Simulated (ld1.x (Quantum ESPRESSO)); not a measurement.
## Pseudopotential generation for Rn (part 2 of 2)

The same run, continued: radon (Rn, Z = 86), core [Kr] 4d10 4f14, reference valence 5s2 5p6 5d10 6s2 6p5 (an ion of charge +1), valence charge 26. Method: ultrasoft potential, BLYP, scalar-relativistic, made with ld1.x (Quantum ESPRESSO) 7.5.

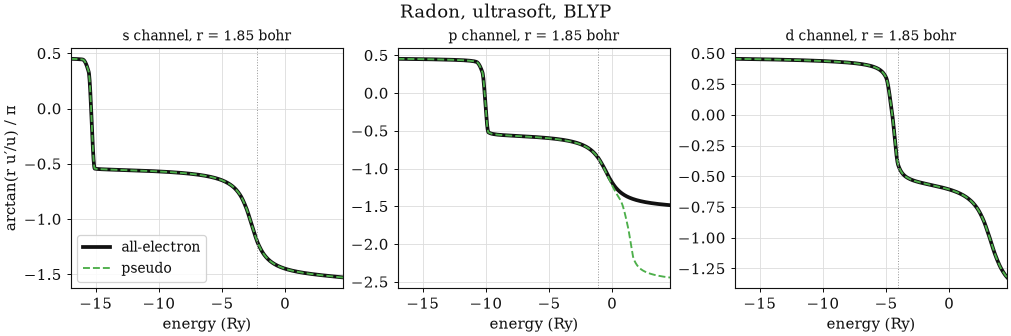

Fig. 2: Unwrapped phase arctan(r u′/u) in units of π against energy, all-electron (solid) and pseudo (dashed); the pseudo phase is matched to the all-electron one at the reference energy. Here u = r R(r). A near-vertical step is a level narrower than the spacing of the points behind the curves. The dotted line marks the reference energy of the channel.

- Range over which the phases agree within 0.05 rad: s: over the whole range drawn; p: up to about -0.4 Ry; d: over the whole range drawn.
- Ghost states: Going away from the reference energies, the phases part by more than π/2 in: p at about 1.4 Ry (above its reference energy, pseudo phase lower). Such a step is either a state that only one of the two atoms has or an ordinary level shifted in energy. The separate test gives: no ghost state below the valence levels in the s, p, d, f channels.

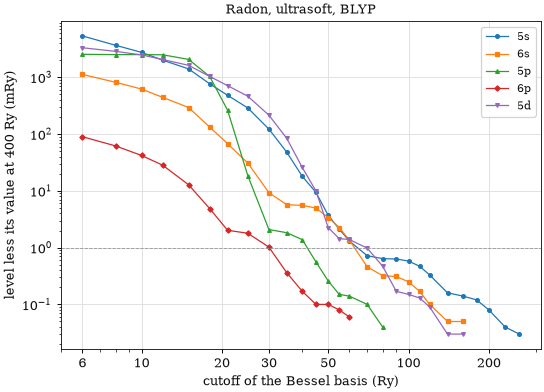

Fig. 3: The pseudo-atom Hamiltonian at the reference potential is diagonalised in spherical Bessel functions (20 bohr box) up to the cutoff. Curves: distance of each valence level from its value at 400 Ry.

- Cutoffs from which each level stays within 1 mRy: 5s: 70 Ry; 6s: 70 Ry; 5p: 45 Ry; 6p: 35 Ry; 5d: 70 Ry.
- Cutoffs for 10 and 1 mRy in the occupation-weighted sum of levels: 80 Ry and 140 Ry, on the ladder of cutoffs that was run.

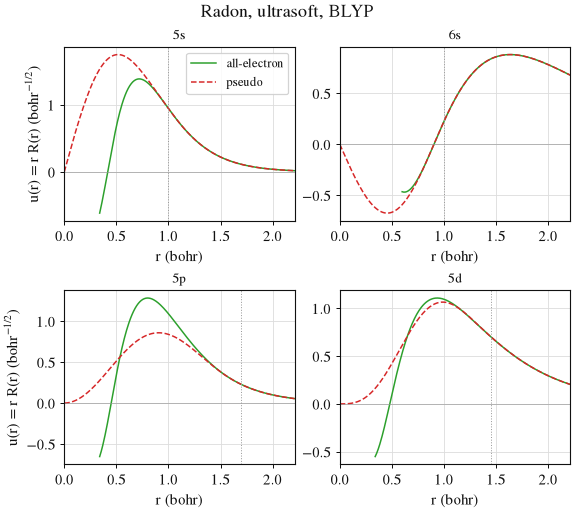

Fig. 4: All-electron valence functions (solid) with their pseudo partners (dashed). Dotted lines mark the matching radii. The innermost oscillations of some all-electron curves aren't drawn. Not drawn: 6p. Pseudo-waves: 5s has no node; 6s has a node at about 0.9 bohr; 5p has no node; 5d has no node. A node in 6s is allowed, since a lower shell of the same l is also in the valence.

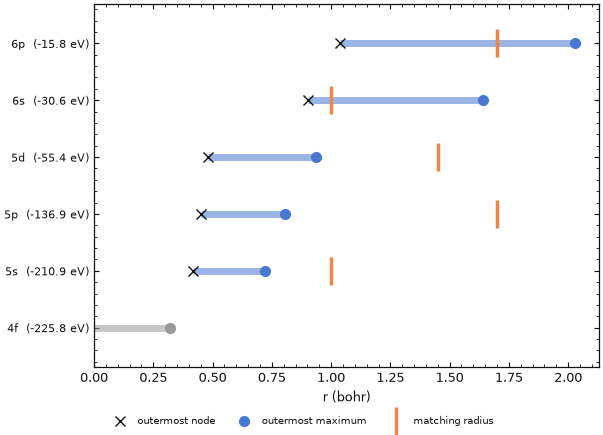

Fig. 5: Outer shells of the all-electron reference atom: each bar runs from the outermost node (or the nucleus) to the outermost maximum of u(r); the tick is the radius chosen for the pseudo-wave. Shells without a tick have no pseudo-wave of their own. Levels, nodes and maxima are from ld1.x, scalar-relativistic.

- Radii against the shells: 5s: 1.00 bohr, outside the maximum; 5p: 1.70 bohr, outside the maximum; 5d: 1.45 bohr, outside the maximum; 6s: 1.00 bohr, between node and maximum; 6p: 1.70 bohr, between node and maximum.

**Input file**
```
 &input
   title='Rn', zed=86., rel=1, dft='BLYP', iswitch=3,
   config='[Xe] 4f14 5d10 6s2 6p5',
   nld=3, rlderiv=1.85, eminld=-17.0, emaxld=5.0, deld=0.04
 /
 &inputp
   pseudotype=3, tm=.true., lloc=-2, rcloc=1.30,
   nlcc=.true., new_core_ps=.true.,
   which_augfun='PSQ', rmatch_augfun_nc=.true.,
   file_pseudopw='Rn.UPF', file_wfcaegen='ae.wfc', file_wfcncgen='nc.wfc', file_beta='beta', file_chi='chi', file_wfcusgen='us.wfc'
 /
6
5S  1  0   2.00   0.00  0.95  1.00  0.0
6S  2  0   2.00   0.00  0.95  1.00  0.0
5P  2  1   6.00   0.00  1.30  1.70  0.0
6P  3  1   5.00   0.00  1.30  1.70  0.0
5D  3  2  10.00   0.00  1.35  1.45  0.0
5D  3  2   0.00  -2.20  1.35  1.45  0.0
 &test
   configts(1)='5s2 5p6 5d10 6s2 6p5'
 /
```

**Input of the test run**
```
 &input
   title='Rn', zed=86., rel=1, dft='BLYP', iswitch=2,
   config='[Xe] 4f14 5d10 6s2 6p5'
 /
 &test
   file_pseudo='Rn.UPF', nconf=8,
   configts(1)='5s2 5p6 5d10 6s2 6p5',
   configts(2)='5s2 5p6 5d10 6s2 6p6',
   configts(3)='5s2 5p6 5d10 6s2 6p4',
   configts(4)='5s2 5p6 5d10 6s2 6p3',
   configts(5)='5s1 5p6 5d10 6s2 6p6',
   configts(6)='5s2 5p6 5d10 6s1 6p6',
   configts(7)='5s2 5p6 5d10 6s2 6p2',
   configts(8)='5s2 5p6 5d9 6s2 6p6'
 /
```

Command:
```bash
ld1.x < Rn.in > Rn.out
```

**Summary**

- outcome: generated, with a spurious state above the valence levels
- cutoffs needed: 80 Ry and 140 Ry (the cutoffs, on a coarse ladder, from which the occupation-weighted sum of valence levels, in a spherical-Bessel basis at the reference potential, stays within 10 and 1 mRy of its value at 400 Ry); ghost states and empty shells don't enter this sum
- ghost test: no ghost state below the valence levels in the s, p, d, f channels (spherical-Bessel basis up to 400 Ry, 20 bohr box)
- configuration tests: test run stopped at test 4 of 7 (negative rho), 2 before it not solved
- lowest eigenvalue of the overlap operator S in a Bessel basis (separate test): 0.17 (s channel)
- density cutoff estimated by the generator: 384 Ry
- largest excitation error among the tests solved: +11 meV (all-electron minus pseudo) for 5s2 5p6 5d10 6s2 6p6
- clearest signs, in the scattering phases, of states that the all-electron atom lacks: p near 0.9 Ry
- range over which the phases arctan(r u′/u) at the test radius agree within 0.05 rad (a looser test near the poles than one of phase shifts): s: over the whole range computed; p: up to about -0.4 Ry; d: over the whole range computed
- hardware: 1 CPU thread, shared host
- wall time: 5.6 s

**Notes**

The Bessel test looks below the valence levels only. The scattering phases show a p state near 0.9 Ry, 2.0 Ry above the channel's reference energy, that the all-electron atom lacks; it spoils states at that energy.
